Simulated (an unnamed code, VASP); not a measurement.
# V (V(111)) in two plane-wave programs

Aim: how closely do two programs agree when they are given the same cell, functional and k mesh?

Method: plane waves, with VASP 6.6.1 beside it; single point at PBE, single point at LDA and single point at RPBE, in the unnamed code.

In doubt: warnings of the run leave room for a lower electronic state, so energies may not be the lowest and differences between runs may mislead.

## Step 1: Starting point

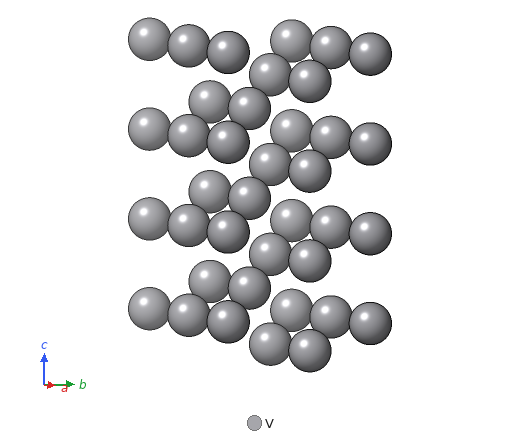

The starting structure, seen from the side, with the c axis up (vanadium grey). 2×1×1 cells are drawn. Some periodic images of atoms are drawn too.

The cell holds 11 atoms: 11 V. Its edges and angles: a = 4.271 Å, b = 4.271 Å, c = 26.718 Å, α = 90.0°, β = 90.0°, γ = 60.0°. Vacuum lies along c.

## Step 2: unnamed code: single point, PBE

The unnamed code runs on its default PAW (the set named soft_2) files.

A single point gives forces, pressure and levels at one fixed geometry, so differences don't come from the geometry; what else differs is listed under the comparison.

Contents of input.yaml:

```yaml
crystal:
  lattice:
    - [4.2709249584, 0.0, 0.0]
    - [2.1354624792, 3.6987295116, 0.0]
    - [0.0, 0.0, 26.7179890648]
  atoms:
    - { symbol: V, position: [0.6666666667, 0.6666666667, 0.3368516986], spin: 2.0 }
    - { symbol: V, position: [0.0, 0.0, 0.3694813589], spin: 2.0 }
    - { symbol: V, position: [0.3333333333, 0.3333333333, 0.4021110192], spin: 2.0 }
    - { symbol: V, position: [0.6666666667, 0.6666666667, 0.4347406794], spin: 2.0 }
    - { symbol: V, position: [0.0, 0.0, 0.4673703397], spin: 2.0 }
    - { symbol: V, position: [0.3333333333, 0.3333333333, 0.5], spin: 2.0 }
    - { symbol: V, position: [0.6666666667, 0.6666666667, 0.5326296603], spin: 2.0 }
    - { symbol: V, position: [0.0, 0.0, 0.5652593206], spin: 2.0 }
    - { symbol: V, position: [0.3333333333, 0.3333333333, 0.5978889808], spin: 2.0 }
    - { symbol: V, position: [0.6666666667, 0.6666666667, 0.6305186411], spin: 2.0 }
    - { symbol: V, position: [0.0, 0.0, 0.6631483014], spin: 2.0 }
hamiltonian:
  xc: pbe
  pseudopotentials: { kind: paw }
magnetization:
  spin_polarized: true
kpoints:
  mp_grid: { grid: [9, 9, 1] }
scf:
  occupations: { method: methfessel_paxton, width: 0.4 }
  n_extra_bands: 19
efield:
  axis: 3
  dipole_correction: true
  ramp_width: 0.04
output:
  forces: true
  eigenvalues: true
```

The run is started by

```bash
> dft run input.yaml --threads 4 --pin off --max-ram 9216MiB --backend cpu --events-out ev --progress --plain --runs-dir out
```

Numbers of over 12 decimals in the logs are rounded to 6 here.

Log:

```text
Warning: the band count 91 (scf.n_extra_bands) hosts the net moment |M| = 22.0000 μB (N_el = 143) but caps the reachable moment at 2·n_bands − N_el = 39.0000 μB, below the 99 bands that the automatic rule leaves for it — a moment growing past the seed, or the majority channel's smearing tail, pins there with fewer empty majority states than that count leaves; raise or omit scf.n_extra_bands unless the cap is intended
scf.n_extra_bands = 19 over 72 filled bands (N_el = 143.0): the run solves 91 bands
Engine: dft, aarch64-unknown-linux-gnu
Pseudopotentials: kind: paw
Pseudopotential: V, paw, valence charge 13, recommended cutoff 420 eV (normal), V.paw
Functional definition: PBE
  parameter kappa = 0.804
  parameter beta = 0.066725
  exchange = pbe_x(kappa = kappa, mu = beta*pi^2/3)
  correlation = pbe_c(beta = beta)
Crystal: 11 atoms, lattice volume = 422.064 Å³
Basis set: ecut = 420 eV, 8231 PW (Γ), exchange–correlation on 60×60×360 points (8 copies of the dense FFT grid, shifted against one another)
Bands: 91, of which v1, the nominal top of the filled ones, is band 72 counted from 1 (71 counted from 0)
Symmetry: 6 space group operations
k-points: 12 of 81 (time reversal used)
Non-local potential: V, projectors of the file, l = 0: 3, l = 1: 2, l = 2: 3, l = 3: 1
PAW form: soft (Blöchl's): semilocal exchange-correlation on the pseudo side does not see the compensation charge
PAW one-centre angular grid: V, 590 points (default); XC on 64 Gauss nodes
Initial density: superposition of atomic densities (neutral atoms: chi_scale 0, normalization atom)
Starting moments: Σ|m| = 22 μB on 11 of 11 sites
Initial wavefunctions: pseudopotential atomic-orbital guess
Functional: x = pbe(κ = 0.804, μ = 0.219515), c = pbe(β = 0.066725)
SCF iter   1: F=—  HF=-32040.535043 eV  |F-HF|=—  |Δ(HF+E_count)|=         —  Δρ=9.08e-2 (↑9.08e-2 ↓6.20e-2)  dr2=9.75e1  dr2_m=2.02e1  M=3.553 μB ∫|m|=4.011 μB  β_m=0.36  ethr=3.10e-3  p=0.000 e·Å  D=1.08e-14 V/Å  ΔV_dip=-0.00 eV  dr2_dipole=1.30e-8  V_vac-E_F(+/−)=8.10/8.10 eV  ⟨swp⟩=7.1  Hψ=9908  notcnv=0
Mixer restart at iter 1: flushing history
efield: sawtooth ramp at fractional position 0.9800 (placed from the atoms, in the widest stretch of the axis that holds none; the zero of the levels goes with the place), width 0.0400; the density the first Hamiltonian is built on has a dipole p = 0.000 e·Å; the dipole correction subtracts the counter field D = 1.08e-14 V/Å, which shifts the + side's vacuum level by -0.00 eV against the − side's; the planar-averaged density in the ramp window peaks in size at 9.8e-7 e/Å³
preconditioner: auto → LDOS  [metal: Δε(μ)=0.006 eV  Ē_g=3.991 eV  σ=0.400 eV  W_gap=0.01  n_scr=96 (ndim 8)  ℏωp=13.4 eV  f_vac=0.548  D(μ)=12.50/eV (n_scr^D=96)]
spin=Collinear: LDOS preconditioning applied to the charge; magnetization (m = ρ↑ − ρ↓) channel mixes plain (no charge-response kernel on spin).
SCF iter   2: F=—  HF=-32032.331137 eV  |F-HF|=—  |Δ(HF+E_count)|=    8.20e0  Δρ=5.20e-2 (↑5.20e-2 ↓4.53e-2)  dr2=2.00e1  dr2_m=8.67e0  M=3.747 μB ∫|m|=4.112 μB  β_m=0.50  ethr=3.10e-3  p=0.000 e·Å  D=6.95e-6 V/Å  ΔV_dip=-0.00 eV  dr2_dipole=1.15e-7  V_vac-E_F(+/−)=5.45/5.45 eV  ⟨swp⟩=3.2  Hψ=5462  notcnv=0  defer=78
density mixer auto → msr1: a metal under ldos (density of states about μ 2.98 of a free-electron gas's, 96 screened modes)
SCF iter   3: F=—  HF=-32031.741324 eV  |F-HF|=—  |Δ(HF+E_count)|=   5.90e-1  Δρ=1.85e-2 (↑1.85e-2 ↓1.48e-2)  dr2=5.32e0  dr2_m=8.60e-1  M=3.344 μB ∫|m|=3.906 μB  β_m=0.56  ethr=3.10e-3  p=0.000 e·Å  D=1.45e-5 V/Å  ΔV_dip=-0.00 eV  dr2_dipole=3.48e-7  V_vac-E_F(+/−)=2.51/2.51 eV  ⟨swp⟩=3.6  Hψ=5119  notcnv=0  defer=58
SCF iter   4: F=—  HF=-32031.496144 eV  |F-HF|=—  |Δ(HF+E_count)|=   2.45e-1  Δρ=1.20e-2 (↑1.20e-2 ↓9.93e-3)  dr2=5.68e-1  dr2_m=4.48e-1  M=3.511 μB ∫|m|=4.486 μB  β_m=0.78  ethr=3.10e-3  p=0.000 e·Å  D=1.68e-5 V/Å  ΔV_dip=-0.00 eV  dr2_dipole=3.28e-7  V_vac-E_F(+/−)=2.90/2.90 eV  ⟨swp⟩=2.0  Hψ=2879  notcnv=1  defer=45
SCF iter   5: F=—  HF=-32031.520398 eV  |F-HF|=—  |Δ(HF+E_count)|=   2.43e-2  Δρ=6.58e-3 (↑6.58e-3 ↓4.81e-3)  dr2=1.50e-1  dr2_m=9.97e-2  M=3.547 μB ∫|m|=5.338 μB  β_m=0.89  ethr=3.97e-4  p=0.000 e·Å  D=2.14e-5 V/Å  ΔV_dip=-0.00 eV  dr2_dipole=1.10e-8  V_vac-E_F(+/−)=3.41/3.41 eV  ⟨swp⟩=2.0  Hψ=3217  notcnv=0  defer=31
SCF iter   6: F=—  HF=-32031.540222 eV  |F-HF|=—  |Δ(HF+E_count)|=   1.98e-2  Δρ=5.21e-3 (↑5.21e-3 ↓2.74e-3)  dr2=2.82e-1  dr2_m=3.53e-2  M=3.627 μB ∫|m|=5.877 μB  β_m=0.81  ethr=1.05e-4  p=0.000 e·Å  D=7.65e-6 V/Å  ΔV_dip=-0.00 eV  dr2_dipole=2.22e-10  V_vac-E_F(+/−)=3.77/3.77 eV  ⟨swp⟩=3.0  Hψ=4627  notcnv=0  defer=12
SCF iter   7: F=—  HF=-32031.519975 eV  |F-HF|=—  |Δ(HF+E_count)|=   2.02e-2  Δρ=1.39e-3 (↑1.39e-3 ↓9.14e-4)  dr2=2.11e-2  dr2_m=3.62e-3  M=3.599 μB ∫|m|=6.095 μB  β_m=0.87  ethr=1.05e-4  p=0.000 e·Å  D=3.42e-6 V/Å  ΔV_dip=-0.00 eV  dr2_dipole=4.52e-9  V_vac-E_F(+/−)=3.78/3.78 eV  ⟨swp⟩=2.8  Hψ=4359  notcnv=0  defer=8
[...]
SCF iter  19: F=—  HF=-32030.895720 eV  |F-HF|=—  |Δ(HF+E_count)|=   4.69e-6  S|Δr|=    0.00e0  Δρ=3.79e-5 (↑3.77e-5 ↓3.79e-5)  dr2=1.34e-5  dr2_m=3.22e-6  M=0.000 μB ∫|m|=7.929 μB  β_m=0.98  ethr=4.30e-8  p=-0.000 e·Å  D=-5.80e-7 V/Å  ΔV_dip=0.00 eV  dr2_dipole=4.49e-10  V_vac-E_F(+/−)=3.71/3.71 eV  ⟨swp⟩=3.4  Hψ=4331  notcnv=0  defer=4
SCF iter  20: F=—  HF=-32030.895723 eV  |F-HF|=—  |Δ(HF+E_count)|=   2.79e-6  S|Δr|=    0.00e0  Δρ=2.35e-5 (↑2.35e-5 ↓2.24e-5)  dr2=4.00e-6  dr2_m=1.10e-6  M=0.000 μB ∫|m|=7.930 μB  β_m=0.98  ethr=9.37e-9  p=-0.000 e·Å  D=-3.98e-7 V/Å  ΔV_dip=0.00 eV  dr2_dipole=3.92e-12  V_vac-E_F(+/−)=3.71/3.71 eV  ⟨swp⟩=2.3  Hψ=3157  notcnv=0  defer=4
SCF iter  21: F=—  HF=-32030.895724 eV  |F-HF|=—  |Δ(HF+E_count)|=   1.41e-6  S|Δr|=    0.00e0  Δρ=1.18e-5 (↑1.13e-5 ↓1.18e-5)  dr2=1.37e-6  dr2_m=1.96e-7  M=0.000 μB ∫|m|=7.928 μB  β_m=0.88  ethr=2.79e-9  p=-0.000 e·Å  D=-2.85e-7 V/Å  ΔV_dip=0.00 eV  dr2_dipole=8.10e-11  V_vac-E_F(+/−)=3.71/3.71 eV  ⟨swp⟩=2.4  Hψ=3987  notcnv=0  defer=4
SCF iter  22: F=—  HF=-32030.895724 eV  |F-HF|=—  |Δ(HF+E_count)|=   2.85e-7  S|Δr|=    0.00e0  Δρ=6.86e-6 (↑6.86e-6 ↓6.67e-6)  dr2=6.97e-7  dr2_m=7.26e-8  M=0.000 μB ∫|m|=7.929 μB  β_m=0.80  ethr=9.58e-10  p=-0.000 e·Å  D=-1.15e-7 V/Å  ΔV_dip=0.00 eV  dr2_dipole=1.25e-10  V_vac-E_F(+/−)=3.71/3.71 eV  ⟨swp⟩=2.5  Hψ=3963  notcnv=0  defer=3
SCF iter  23: F=—  HF=-32030.895724 eV  |F-HF|=—  |Δ(HF+E_count)|=   6.67e-8  S|Δr|=    0.00e0  Δρ=3.30e-6 (↑3.30e-6 ↓3.22e-6)  dr2=5.58e-8  dr2_m=3.35e-8  M=-0.000 μB ∫|m|=7.929 μB  β_m=0.90  ethr=6.99e-11  p=-0.000 e·Å  D=-7.59e-8 V/Å  ΔV_dip=0.00 eV  dr2_dipole=2.65e-11  V_vac-E_F(+/−)=3.71/3.71 eV  ⟨swp⟩=13.9  Hψ=11106  notcnv=0
SCF iter  24: F=—  HF=-32030.895724 eV  |F-HF|=—  |Δ(HF+E_count)|=   3.67e-8  S|Δr|=    0.00e0  Δρ=3.03e-6 (↑2.84e-6 ↓3.03e-6)  dr2=7.72e-8  dr2_m=1.89e-8  M=-0.000 μB ∫|m|=7.929 μB  β_m=0.95  ethr=3.90e-11  p=0.000 e·Å  D=1.71e-8 V/Å  ΔV_dip=-0.00 eV  dr2_dipole=1.35e-11  V_vac-E_F(+/−)=3.71/3.71 eV  ⟨swp⟩=4.0  Hψ=5900  notcnv=0
SCF iter  25: F=-32030.895724 eV  HF=-32030.895724 eV  |F-HF|=8.60e-9  |Δ(HF+E_count)|=   2.19e-8  S|Δr|=    0.00e0  Δρ=1.26e-6 (↑1.26e-6 ↓1.26e-6)  dr2=1.49e-8  dr2_m=3.41e-9  M=-0.000 μB ∫|m|=7.929 μB  ethr=3.90e-11  p=0.000 e·Å  D=1.81e-8 V/Å  ΔV_dip=-0.00 eV  dr2_dipole=4.55e-14  V_vac-E_F(+/−)=3.71/3.71 eV  ⟨swp⟩=3.2  Hψ=4718  notcnv=0
SCF 2 converged in 25 iterations: F = -32030.895724 eV  dr2 = 1.49e-8
  greatest PAW one-centre occupation: 1.000 electrons in one spin orbital (limit 2), on the V atom at site 5 (counted from 0), in its partial waves of l = 0
WARN: the input gives starting moments of one sign, and an SCF from ferrimagnetic starting moments (-2.00, 2.00, 2.00, 2.00, 2.00, 2.00, 2.00, 2.00, -2.00, 2.00, 2.00 Bohr magnetons, atom by atom) closed 17.15 meV lower in free energy than the state that the run had reached (-32030.878579 eV): every number and product of the report is of that SCF, unless a later one, a look outside its group or a two-sided probe led  [...]
this state was not tested for a lower state beside it, because cold or Methfessel-Paxton smearing, or corrected tetrahedra, fill the levels in a way that the test cannot read (fill_not_monotonic; see scf.lower_state_search)
SCF converged after 25 iterations
Magnetization: -0.0000 μB (71.5000 up, 71.5000 down)
Absolute magnetization: 8.0363 μB (∫|ρ↑−ρ↓|, with the PAW one-centre terms)
Spin contamination: 2.9263 ħ² per cell (⟨S²⟩ above its minimum at these occupations)
Per-site moments (μB) at R_I (Å): [(-1.916177, 1.078851), (-0.011850, 1.078851), (0.612442, 1.078851), (-0.231793, 1.078851), (0.143080, 1.078851), (3.324452012207353e-6, 1.078851), (-0.143083, 1.078851), (0.231788, 1.078851), (-0.612443, 1.078851), (0.011851, 1.078851), (1.916177, 1.078851)]
Free energy (F): -32030.895724 eV
Harris-Foulkes:  -32030.895724 eV  (|F-HF|=8.60e-9)
Internal energy: -32030.990327 eV  (E = F + TS)
E sigma→0 (E₀):  -32030.919375 eV
Entropy (-TS):   0.094603 eV (8.600 meV/atom)
Fermi energy:    3.569121 eV
Dipole field:    D = -0.000000 V/Å  (p = -0.000000 e·Å, saw-weighted, corrected)
Work function:   Φ+ = 3.7068 eV   Φ− = 3.7068 eV
Levels:          The Fermi level and band energies are counted from a zero that moves with the ramp; work functions are not
--- Per-component energies (eV) ---
  E_band       = -3455.800114
  E_kinetic    = 3679.672857
  E_local      = -224213.067344  (includes V_loc(G=0)·N_el)
  E_nonlocal   = -490.152206
  E_hartree    = 110776.876971
  E_xc         = -1423.969780
  E_vxc        = -1804.119587  (∫ρ·V_xc dr)
  E_paw        = -12244.489666  (= ΣΔE_a)
  E_vpaw       = -2181.919851  (= ΣTr[D̂ρ^β])
  E_aug_tail   = 0.002918  (compensation charges beyond the density's cutoff)
  E_efield     = 0.000000  (sawtooth field / dipole correction)
  E_vefield    = 0.000000  (∫n·V_field dr)
  E_ewald      = 91884.135922
  E_smearing   = 0.094603  (= −TS)
  E_closure    = 0.000000  (closes the sum)
  Σ components = -32030.895724   (vs F -32030.895724, Δ=0.00e0)
--- Forces (eV/Å), atoms counted from 1 ---
  atom   1  V      0.00000000     0.00000000     0.89537098
  atom   2  V      0.00000000     0.00000000     0.79006227
  atom   3  V     -0.00000000    -0.00000000    -0.54430506
  atom   4  V     -0.00000000     0.00000000    -0.43123676
  atom   5  V     -0.00000000     0.00000000    -0.31775475
  atom   6  V      0.00000000     0.00000000     0.00000030
  atom   7  V      0.00000000     0.00000000     0.31775660
  atom   8  V     -0.00000000    -0.00000000     0.43123692
  atom   9  V     -0.00000000     0.00000000     0.54430502
  atom  10  V      0.00000000     0.00000000    -0.79006253
  atom  11  V      0.00000000     0.00000000    -0.89537352
  max |Σ_I F_I| component: 5.28e-7 eV/Å
--- Band table (eV; the first three rows and the last of 24) ---
  k-point 0 ↑: bands = [... 68 lower, 3.1821, 3.1904, 3.1904, 3.3496, 3.7102, 3.7102, 3.9890, 3.9890, ... 15 higher]
  k-point 1 ↑: bands = [... 68 lower, 3.2008, 3.2341, 3.2996, 3.4012, 3.7098, 3.7977, 4.0281, 4.0465, ... 15 higher]
  k-point 2 ↑: bands = [... 68 lower, 3.2441, 3.2857, 3.4996, 3.5745, 3.7108, 3.9276, 4.1505, 4.1757, ... 15 higher]
  k-point 11 ↓: bands = [... 68 lower, 3.2202, 3.2544, 3.3571, 3.3646, 3.4190, 3.8255, 3.8499, 4.0441, ... 15 higher]
```

It took 3.5 min on 4 threads of Arm Neoverse V2, shared host; peak memory 1.5 GiB.

[end of part 1 of 3]

[Lines on the potential files, build, host, timing and source positions are cut from VASP's logs without a mark.]

[Logs are printed without paths, hosts, clocks, repeated set-up lines and the standing remarks that a program may print on its own settings, such as how far it seeks lower states.]

[Hosts, paths, dates, database ids (printed as entryN), source tags and the programs' standing remarks are cut or masked in the printed files.]
